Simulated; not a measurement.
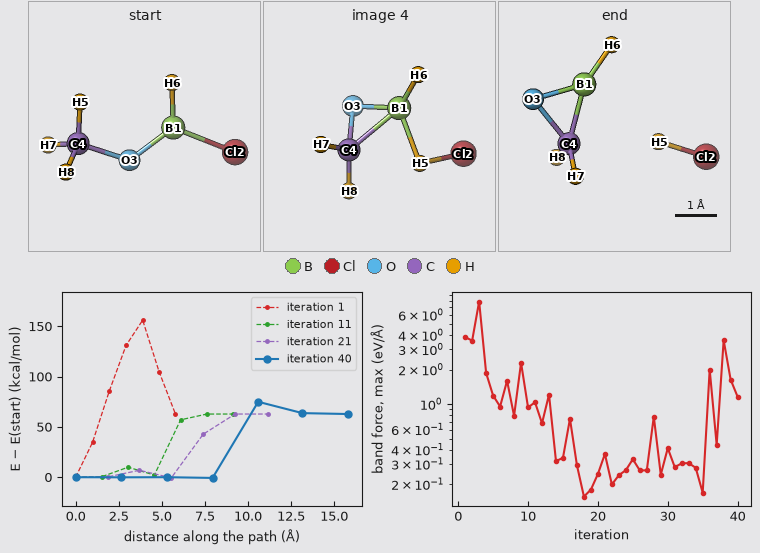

A search for the minimum-energy path of CH4BClO by the nudged elastic band. Images are numbered from 0 (start) to 6 (end). The plot follows the band through its iterations. The picture is a ball-and-stick view, seen at a tilt.

Computed with RKS PBE0-D4/def2-SVP. Run with 5 movable images; climbing image.

> Judge this run.

The result isn't final. The band hadn't converged when the run stopped after 40 iterations. The largest component of the band force went from 3.8 to 1.2 eV/Å. The barrier read from it is provisional: over the last two iterations the highest image moved from 63.3 kcal/mol to 75.0 kcal/mol. The largest force component is 0.45 eV/Å at the start and 0.34 eV/Å at the end; unless such forces sit on atoms held in place, that end is no minimum, and the barrier measured from it can be far off. The first iteration put the highest image at 156.1 kcal/mol. The highest point, image 4, lies 75.0 kcal/mol above the start and 12.2 kcal/mol above the end; the end is at +62.8 kcal/mol relative to the start. Image 3 lies below both ends, at −0.7 kcal/mol, which may mean an intermediate minimum or an end that is no minimum.

Timing: the run behind this (8 atoms in its input) lasted 4.7 min of wall time on 2 threads of Arm Neoverse V1. Command: `dft run in.yaml --threads 2 --pin off --events-out ev --progress --plain --max-ram 4352MiB`. The host was shared, and the program was a development build.
